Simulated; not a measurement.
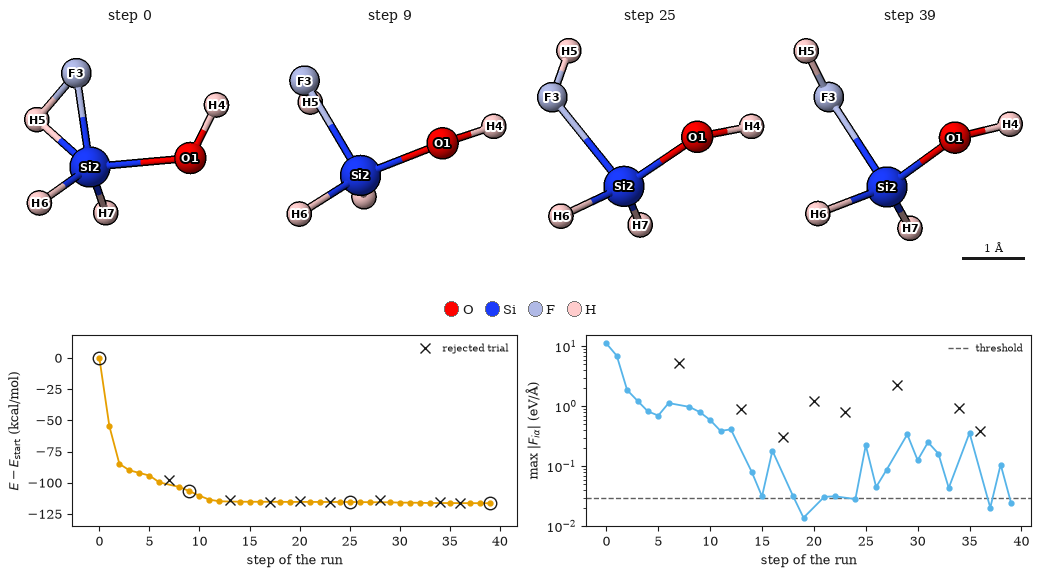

Frames of a relaxation of SiH₄OF (charge +1), marked on the history of the run. Style: ball-and-stick. Shown at a tilt.

Method: RKS PBE-D4/def2-SVP.

Input
```yaml
crystal:
  periodic: [false, false, false]
  atoms:
    - {symbol: O, position_ang: [-0.855838, 0.076241, -0.525493]}
    - {symbol: Si, position_ang: [0.693107, 0.023051, 0.421044]}
    - {symbol: F, position_ang: [0.768017, -1.534174, 0.532790]}
    - {symbol: H, position_ang: [-1.303383, -0.741081, -0.801164]}
    - {symbol: H, position_ang: [1.724249, -0.904800, 0.724752]}
    - {symbol: H, position_ang: [0.353537, 0.702375, 1.673504]}
    - {symbol: H, position_ang: [1.681583, 0.605033, -0.489606]}
basis:
  gaussian: {orbitals: def2-SVP}
total_charge: 1
hamiltonian: {xc: pbe, dispersion: d4}
relax: {f_tol: 0.03, max_steps: 250}
```

Launched with:
```bash
dft run in.yaml --threads 2 --pin off --events-out ev --progress --plain --max-ram 4352MiB
```

What happens along the run?

Answer. After 31 accepted moves (39 points after the start) the energy has fallen by 116.4 kcal/mol. The largest force component goes from 11 to 0.025 eV/Å. The line search rejected the trial steps at points 7, 13, 17, 20, 23, 28, 34, 36 of the run, counted from 0. The forces were under the threshold at step 19 (counted from 0), but the run went on from there. The largest move after the best rigid fit is that of H5, 1.23 Å. Largest moves by element: H 1.23 Å, F 0.83 Å, O 0.47 Å, Si 0.44 Å. Among the contacts that change: Si2–H5 1.420 → 2.623 Å, Si2–F3 1.563 → 1.974 Å, F3–H5 1.161 → 0.957 Å, O1–Si2 1.816 → 1.620 Å. Bonds break, among them: Si2–H5 (1.42 → 2.62 Å). Bond angles that change, for instance: Si2–F3–H5 60.7° → 123.1°, F3–Si2–H7 114.1° → 93.6°, F3–Si2–H6 114.3° → 96.9°. Among other motions, groups turn about Si2–F3 by about 140°, O1–Si2 by about 90°. Cost: 40 s on 2 threads of Arm Neoverse V1, on a shared host. From step 0 to 9: F and H atoms move most (0.54 Å), energy −106.7 kcal/mol. From step 9 to 25: H5 moves most (0.83 Å), energy −8.68 kcal/mol. From step 25 to 39: H5 moves most (0.58 Å), energy −1.00 kcal/mol.
